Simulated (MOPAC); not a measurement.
# C2HF2Si (SMILES [C]#C[SiH](F)F): AM1

What is the vertical ionisation energy of C2HF2Si at AM1? 

The results are computed with MOPAC 23.2.5.

8 further runs of the same task are left out: 8 set aside as unsound or not needed.

### 1 Starting point

C2HF2Si has 6 atoms, charge 0, and is taken as a doublet. As SMILES, `[C]#C[SiH](F)F`. The shape was relaxed beforehand at AM1.

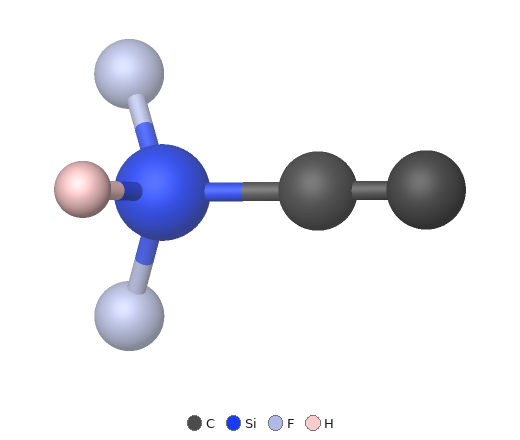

Viewed from a chosen angle; carbon dark grey, silicon blue, fluorine light blue, hydrogen pink.

### 2 Vibrational wavenumbers at AM1

Contents of run.mop:

```
AM1 DOUBLET THERMO FORCE AUX(PRECISION=6) T=10M THREADS=1
C2HF2Si

C 0.840069 1 -2.037453 1 1.049315 1
C 0.427346 1 -1.036414 1 0.538320 1
Si -0.165269 1 0.406221 1 -0.180858 1
F -1.478416 1 0.141575 1 -1.081659 1
F 0.898995 1 1.055842 1 -1.206223 1
H -0.469919 1 1.343100 1 0.883822 1
```

Started as:

```sh
$ mopac run.mop
```

run.out (excerpt; [...] marks lines left out):

```text
MOPAC v23.2.5
AM1 CALCULATION RESULTS
[...]
           Empirical Formula: C2 H Si F2  =     6 atoms
      MOLECULAR POINT GROUP   :   Cs
[...]
 DIPOLE           X         Y         Z       TOTAL
 POINT-CHG.     0.127     1.447    -0.111     1.457
 HYBRID        -1.234    -0.279     0.021     1.265
 SUM           -1.107     1.168    -0.090     1.612
          GRADIENT NORM =   0.11704
[...]
          ZERO POINT ENERGY      14.844 KCAL/MOL
[...]
 FREQUENCY           154.45         Si3 -- H 6         +26.6% (163.9%)      0.0%
[...]
 FREQUENCY           197.84         C 2 -- Si3         +36.4% (185.2%)     99.8%
[...]
 FREQUENCY          1109.12         Si3 -- F 4         +38.7% ( 76.3%)     78.2%
[...]
 FREQUENCY          1198.07         Si3 -- F 5         +36.3% ( 78.5%)     86.0%
[...]
 FREQUENCY          2183.18         C 1 -- C 2         +75.2% ( 99.4%)    100.0%
[...]
 FREQUENCY          2249.02         Si3 -- H 6         +98.2% ( 99.5%)    100.0%
[...]
   TEMP. (K)   PARTITION FUNCTION   H.O.F.    ENTHALPY  HEAT CAPACITY ENTROPY
                                   KCAL/MOL   CAL/MOLE    CAL/K/MOL  CAL/K/MOL
 298.00  VIB.     0.6418D+01                  1635.6815    11.1516     9.1833
         ROT.     0.1172D+06                   888.2803     2.9808    26.1752
         INT.     0.7524D+06                  2523.9618    14.1324    35.3585
         TRA.     0.8408D+27                  1480.4672     4.9680    39.4383
         TOT.                      -62.610    4004.4290    19.1004    74.7968
 200.00  VIB.     0.2633D+01                   694.4482     7.9014     5.3964
         ROT.     0.6445D+05                   596.1613     2.9808    24.9866
[...]
           FORCE CONSTANT IN CARTESIAN COORDINATES (Millidynes/A)
    ATOM   CHEMICAL       X               Y               Z
   NUMBER   SYMBOL  FORCE CONSTANT  FORCE CONSTANT  FORCE CONSTANT
      1       C       16.113427        0.185380        0.187646
      2       C       19.328958        0.914021        0.951887
      3      Si        6.570537        7.435205       11.539245
      4       F        1.597057        2.819590        5.144258
      5       F        1.592935        1.817905        6.150064
      6       H        0.552865        2.673949        0.344593
[...]
 * JOB ENDED NORMALLY *
[...]
```

Wall time 0.18 s (1 thread of AMD EPYC 7B13 (Zen 3), shared host).

### 3 The singlet cation: a single-point energy at AM1

Contents of c2hf2si.mop:

```
CHARGE=1 1SCF DISP SINGLET AM1 AUX(PRECISION=6) T=10M THREADS=1
energy of C2HF2Si

C      0.840069 +1    -2.037453 +1     1.049315 +1
C      0.427346 +1    -1.036414 +1     0.538320 +1
Si    -0.165269 +1     0.406221 +1    -0.180858 +1
F     -1.478416 +1     0.141575 +1    -1.081659 +1
F      0.898995 +1     1.055842 +1    -1.206223 +1
H     -0.469919 +1     1.343100 +1     0.883822 +1
```

Started as:

```sh
$ mopac c2hf2si.mop
```

c2hf2si.out (excerpt; [...] marks lines left out):

```text
MOPAC v23.2.5
AM1 CALCULATION RESULTS
[...]
           Empirical Formula: C2 H Si F2  =     6 atoms
      MOLECULAR POINT GROUP   :   Cs
[...]
     SCF FIELD WAS ACHIEVED
[...]
                              SUM =        229.26504 KCAL/MOL = FINAL HEAT OF FORMATION
          TOTAL ENERGY            =      -1310.08792 EV
          ELECTRONIC ENERGY       =      -2942.10158 EV
          CORE-CORE REPULSION     =       1632.01366 EV
          COSMO AREA              =        115.60 SQUARE ANGSTROMS
          COSMO VOLUME            =        102.09 CUBIC ANGSTROMS
          IONIZATION POTENTIAL    =         17.341839 EV
          HOMO LUMO ENERGIES (EV) =        -17.342-11.616
          NO. OF FILLED LEVELS    =         13
          MOLECULAR WEIGHT        =         91.1122         POINT GROUP:  Cs
[...]
                             CARTESIAN COORDINATES
   1    C        0.840069000    -2.037453000     1.049315000
   2    C        0.427346000    -1.036414000     0.538320000
   3   Si       -0.165269000     0.406221000    -0.180858000
   4    F       -1.478416000     0.141575000    -1.081659000
   5    F        0.898995000     1.055842000    -1.206223000
   6    H       -0.469919000     1.343100000     0.883822000
           Empirical Formula: C2 H Si F2  =     6 atoms
      MOLECULAR POINT GROUP   :   Cs
[...]
              NET ATOMIC CHARGES AND DIPOLE CONTRIBUTIONS
  ATOM NO.   TYPE          CHARGE      No. of ELECS.   s-Pop       p-Pop
    1          C           0.501594        3.4984     1.38173     2.11668
    2          C          -0.368935        4.3689     1.45010     2.91883
    3         Si           1.782036        2.2180     0.72548     1.49249
    4          F          -0.387752        7.3878     1.88179     5.50596
    5          F          -0.387777        7.3878     1.88181     5.50597
    6          H          -0.139166        1.1392     1.13917
 DIPOLE           X         Y         Z       TOTAL
 POINT-CHG.     1.293    -2.649     5.203     5.980
 HYBRID         0.617    -1.513     0.674     1.767
 SUM            1.910    -4.162     5.878     7.451
[...]
 * JOB ENDED NORMALLY *
[...]
```

It took 0.04 s on 1 thread of AMD EPYC 7B13 (Zen 3), shared host.

### 4 Outcome

Level: AM1.

| quantity | value |
| --- | --- |
| run 2, AM1: heat of formation | -62.6 kcal/mol |
| run 2, AM1: lowest harmonic wavenumber | 154 cm⁻¹ |
| run 2, AM1: highest harmonic wavenumber | 2249 cm⁻¹ |
| run 2, AM1: zero-point energy | 62.1 kJ/mol |
| singlet cation: total energy | -48.14484 Eh |
| singlet cation: HOMO energy | -17.34 eV |
| singlet cation: LUMO energy | -11.62 eV |
| singlet cation: HOMO–LUMO gap | 5.73 eV |
| singlet cation: heat of formation | 229.3 kcal/mol |
| vertical ionisation energy (to the singlet cation) | 12.657 eV |

**Reading.** Removing an electron at fixed nuclei costs 12.66 eV (1221 kJ/mol). Only the singlet of the ionised species was computed; a triplet could lie lower. All 12 modes (run 2, AM1) are real, so the shape is a minimum at this level.
